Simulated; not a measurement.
# Run report: GeH$_{3}$ClF$_{2}$, geometry relaxation (part 1 of 2)

- system: GeH$_{3}$ClF$_{2}$
- method: RHF/def2-SVP

The input holds or restrains some coordinates. It belongs to a series of runs on one base structure; here: pulled along the bonds that form and break, towards end B.

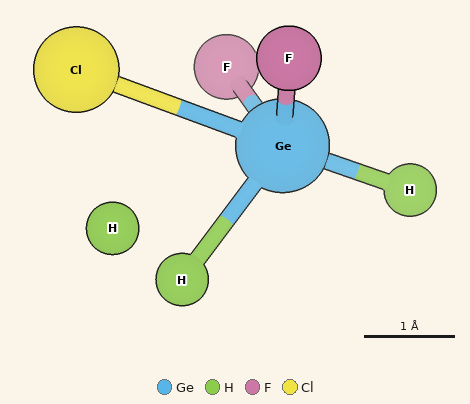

The starting structure (ball-and-stick view, seen at a tilt). Sticks mark near contacts. Bond lengths as drawn: Cl–Ge 2.52 Å, F–Ge 1.68 Å and Ge–H 1.55 to 1.90 Å.

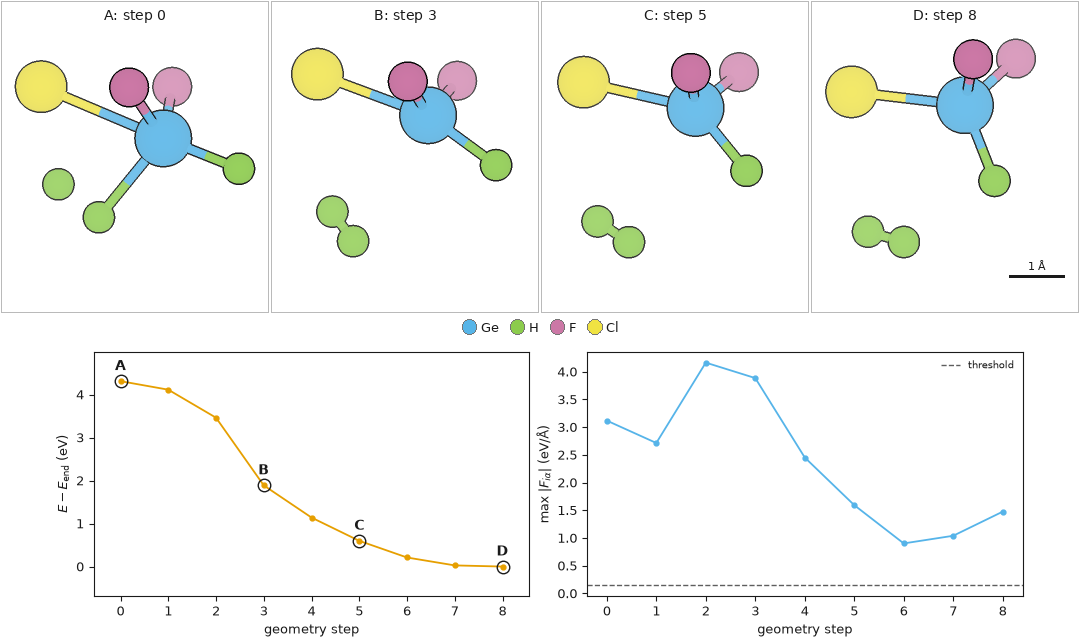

Frames of the restrained relaxation (ball-and-stick view, seen at a tilt) above the curves, on which the letters mark them (the first geometry is step 0 here and step 1 in the log).

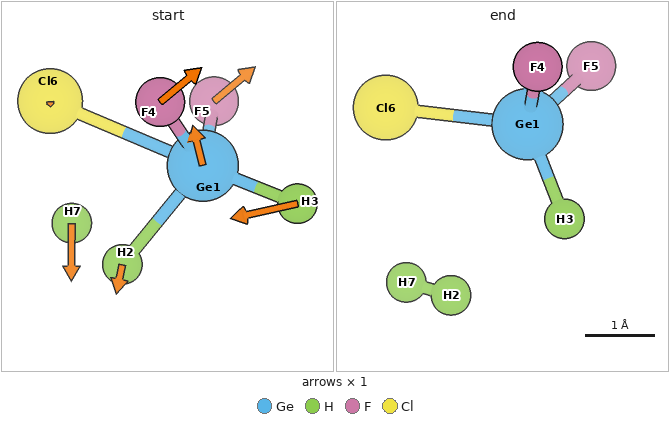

Before (left) and after (right) the restrained relaxation, at one scale (ball-and-stick view, seen at a tilt). The orange arrows give the displacements, at true length. Over 8 geometry steps the energy falls by 4.310 eV. Largest force component: 3.1 eV/Å at the start, 1.5 eV/Å at the end. The largest move after the best rigid fit is that of H3, 1.06 Å. Largest moves by element: H 1.06 Å, F 0.83 Å, Ge 0.63 Å, Cl 0.10 Å. Among the contacts that change: Ge1–H2 1.900 → 2.768 Å, Ge1–Cl6 2.520 → 2.183 Å, H2–H7 0.981 → 0.709 Å, Ge1–H3 1.550 → 1.497 Å. New bonds form: H2–H7 (0.98 → 0.71 Å). Among the angles that change: H3–Ge1–Cl6 178.9° → 118.6°, F4–Ge1–Cl6 70.0° → 106.0°, F4–Ge1–F5 109.5° → 106.4°. (Atoms are counted from 1 in the order of the input.)

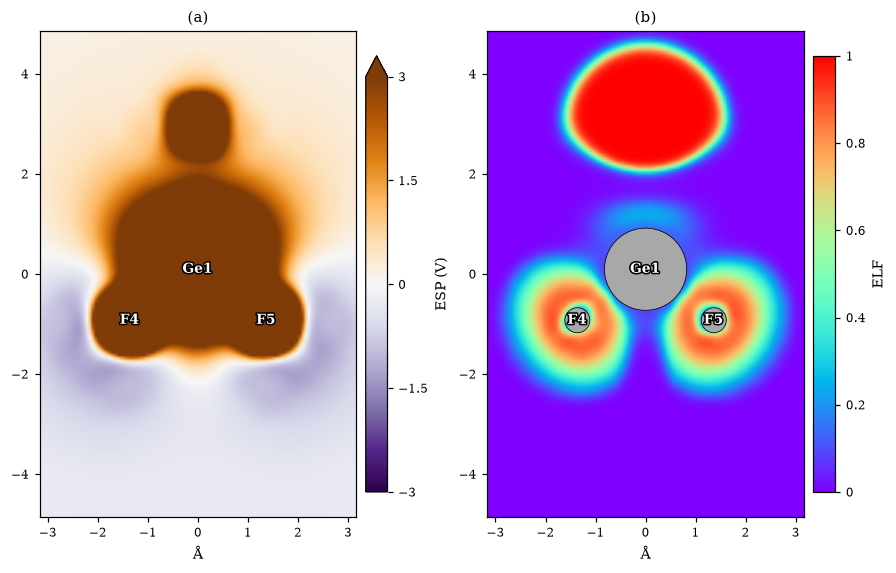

(a) molecular electrostatic potential; (b) ELF on the plane of atoms F4, Ge1 and F5. Grey discs, where drawn, cover atomic cores. The section cuts through Ge and F sites. Ge–F (1.70 Å): the ELF peaks at about 0.80 in the valence shell of F, 0.5 Å from its nucleus, and is about 0.25 at the midpoint.

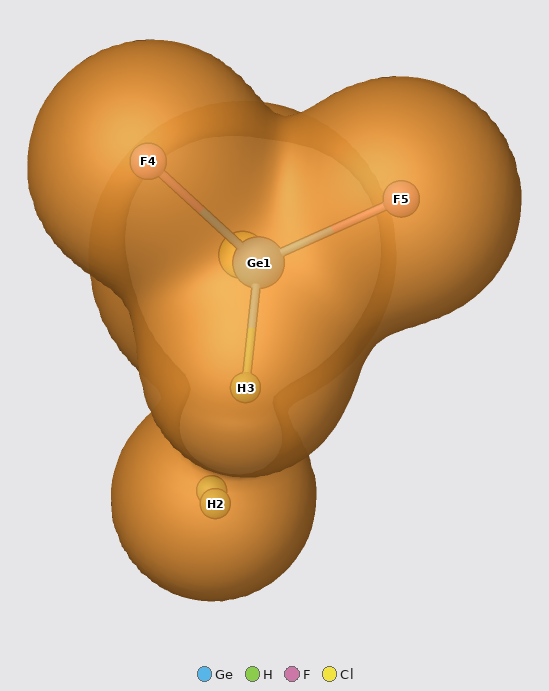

Isosurface of the total electron density at 0.05 e/Å³ (orange), seen at an oblique angle. At this value the surface is in one piece. On the grid the lowest density along these lines, outside the cores, is 0.08 e/Å³ (Ge···H, 2.77 Å), 0.96 e/Å³ (Ge–F, 1.70 Å), 0.64 e/Å³ (Ge–Cl, 2.18 Å) and 1.9 e/Å³ (H–H, 0.71 Å).

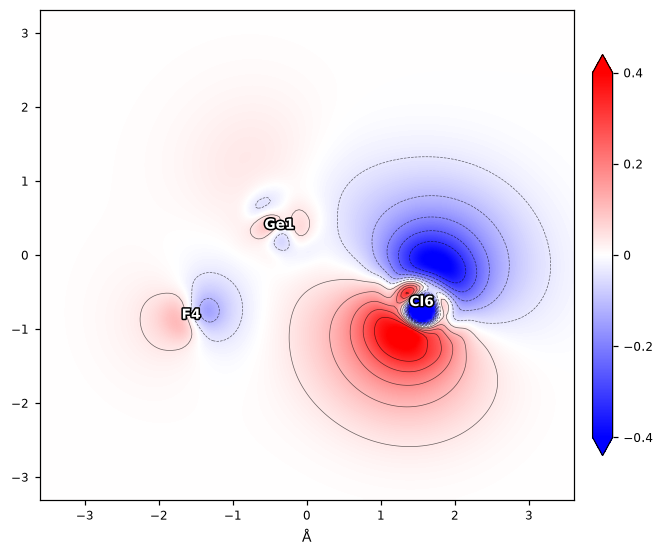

The HOMO on the plane of atoms F4, Ge1 and Cl6 (values in Å⁻³ᐟ²; the overall sign is arbitrary). Its energy is −13.14 eV.

These pictures come from the run below.

Input
```yaml
crystal:
  periodic: [false, false, false]
  atoms:
    - { symbol: Ge, position_ang: [0.0, 0.0, 0.0] }
    - { symbol: H, position_ang: [0.0, 0.0, 1.9] }
    - { symbol: H, position_ang: [1.4616, 0.0, -0.5162] }
    - { symbol: F, position_ang: [-0.7913, 1.3709, -0.5594] }
    - { symbol: F, position_ang: [-0.7913, -1.3709, -0.5594] }
    - { symbol: Cl, position_ang: [-2.3914, 0.0, 0.7946] }
    - { symbol: H, position_ang: [-0.9803, 0.0, 1.9424] }
basis:
  gaussian: { orbitals: def2-SVP }
hamiltonian:
  xc: hf
relax:
  f_tol: 0.15
  max_steps: 25
  restrain:
    - { distance: [0, 5], at: 2.22, k: 30.0 }
    - { distance: [6, 1], at: 0.66, k: 30.0 }
    - { distance: [0, 1], at: 2.75, k: 30.0 }
    - { distance: [6, 5], at: 2.57, k: 30.0 }
output:
  orbitals: {}
```

Launch command:
```bash
dft run input.yaml --threads 1 --pin off --max-ram 2048MiB --backend cpu --events-out ev --progress --plain --runs-dir out
```

The program's output
```
The last accepted step is kept in [file] (removed where the run ends without a failure and the disk answers)
Engine: dft, aarch64-unknown-linux-gnu
Functional definition: HF
  exchange = exact_x
  correlation = 0
959 factors; integrals over basis functions are off by at most 4.9e-4 eV
mean field evaluation 1: about -74414.6934 eV, gradient 4.1e1 eV
mean field evaluation 2: about -74414.7616 eV, gradient 4.1e1 eV
mean field evaluation 4: about -74418.4926 eV, gradient 2.5e0 eV
mean field evaluation 8: about -74418.5249 eV, gradient 1.1e-3 eV
mean field -74418.52486431 eV, -2734.8303460753 hartree, gradient 1.8e-5 eV, S^2 0.000000; 0 other end points of the search recorded, 0 dependent functions left out
the calculation of the forces begins
reference -74418.52486431 eV, -2734.8303460753 hartree; 35, 35 occupied and 58, 58 virtual orbitals, 959 factors
relax step   1: F+E_penalty+E_count = -74418.52486431 eV  Δ(F+E_penalty+E_count) = +0.000e0 eV  max|allowed force component| = 3.118e0 eV/Å  E_restraint = 22.19552800 eV  max|allowed force component, restraints' pulls added| = 2.663e1 eV/Å  Δτ_max = 0.0000 Å  (39 SCF iters, accepted)
  distance Ge 0 - Cl 5 = 2.5200 Å
  distance H 6 - H 1 = 0.9812 Å
  distance Ge 0 - H 1 = 1.9000 Å
  distance H 6 - Cl 5 = 1.8190 Å
these checks for a lower state are left out or cut short: starts, cluster_reference, orbital_swaps, neighbouring_geometries, increment
959 factors; integrals over basis functions are off by at most 3.7e-4 eV
mean field evaluation 16: about -74418.7223 eV, gradient 6.1e-1 eV
mean field -74418.72299508 eV, -2734.8376272472 hartree, gradient 7.2e-5 eV, S^2 0.000000; 0 other end points of the search recorded, 0 dependent functions left out
the calculation of the forces begins
reference -74418.72299508 eV, -2734.8376272472 hartree; 35, 35 occupied and 58, 58 virtual orbitals, 959 factors
relax step   2: F+E_penalty+E_count = -74418.72299508 eV  Δ(F+E_penalty+E_count) = -1.981e-1 eV  max|allowed force component| = 2.714e0 eV/Å  E_restraint = 9.03827261 eV  max|allowed force component, restraints' pulls added| = 1.585e1 eV/Å  Δτ_max = 0.1948 Å  (43 SCF iters, accepted)
  distance Ge 0 - Cl 5 = 2.4977 Å
  distance H 6 - H 1 = 0.7954 Å
  distance Ge 0 - H 1 = 2.2178 Å
  distance H 6 - Cl 5 = 2.0969 Å
these checks for a lower state are left out or cut short: starts, cluster_reference, orbital_swaps, neighbouring_geometries, increment
959 factors; integrals over basis functions are off by at most 3.7e-4 eV
mean field -74419.37428708 eV, -2734.8615617865 hartree, gradient 5.7e-5 eV, S^2 0.000000; 0 other end points of the search recorded, 0 dependent functions left out
the calculation of the forces begins
reference -74419.37428708 eV, -2734.8615617865 hartree; 35, 35 occupied and 58, 58 virtual orbitals, 959 factors
relax step   3: F+E_penalty+E_count = -74419.37428708 eV  Δ(F+E_penalty+E_count) = -6.513e-1 eV  max|allowed force component| = 4.164e0 eV/Å  E_restraint = 1.80507517 eV  max|allowed force component, restraints' pulls added| = 8.060e0 eV/Å  Δτ_max = 0.1946 Å  (42 SCF iters, accepted)
  distance Ge 0 - Cl 5 = 2.3832 Å
  distance H 6 - H 1 = 0.6711 Å
  distance Ge 0 - H 1 = 2.5082 Å
  distance H 6 - Cl 5 = 2.3826 Å
these checks for a lower state are left out or cut short: starts, cluster_reference, orbital_swaps, neighbouring_geometries, increment
959 factors; integrals over basis functions are off by at most 3.6e-4 eV
mean field evaluation 32: about -74420.8772 eV, gradient 5.7e-1 eV
mean field -74420.94812233 eV, -2734.9193991653 hartree, gradient 3.9e-5 eV, S^2 0.000000; 0 other end points of the search recorded, 0 dependent functions left out
the calculation of the forces begins
reference -74420.94812233 eV, -2734.9193991653 hartree; 35, 35 occupied and 58, 58 virtual orbitals, 959 factors
relax step   4: F+E_penalty+E_count = -74420.94812233 eV  Δ(F+E_penalty+E_count) = -1.574e0 eV  max|allowed force component| = 3.885e0 eV/Å  E_restraint = 0.04643659 eV  max|allowed force component, restraints' pulls added| = 3.742e0 eV/Å  Δτ_max = 0.1939 Å  (33 SCF iters, accepted)
  distance Ge 0 - Cl 5 = 2.2470 Å
  distance H 6 - H 1 = 0.6698 Å
  distance Ge 0 - H 1 = 2.7176 Å
  distance H 6 - Cl 5 = 2.5350 Å
these checks for a lower state are left out or cut short: starts, cluster_reference, orbital_swaps, neighbouring_geometries, increment
959 factors; integrals over basis functions are off by at most 3.4e-4 eV
mean field -74421.69588014 eV, -2734.9468787579 hartree, gradient 3.7e-5 eV, S^2 0.000000; 0 other end points of the search recorded, 0 dependent functions left out
the calculation of the forces begins
reference -74421.69588014 eV, -2734.9468787579 hartree; 35, 35 occupied and 58, 58 virtual orbitals, 959 factors
```

Cost: the run behind this (7 atoms in its input) took 22 s of wall time on one thread of Arm Neoverse V1, with a peak memory of 0.19 GiB. The host was shared, and the program was a development build.
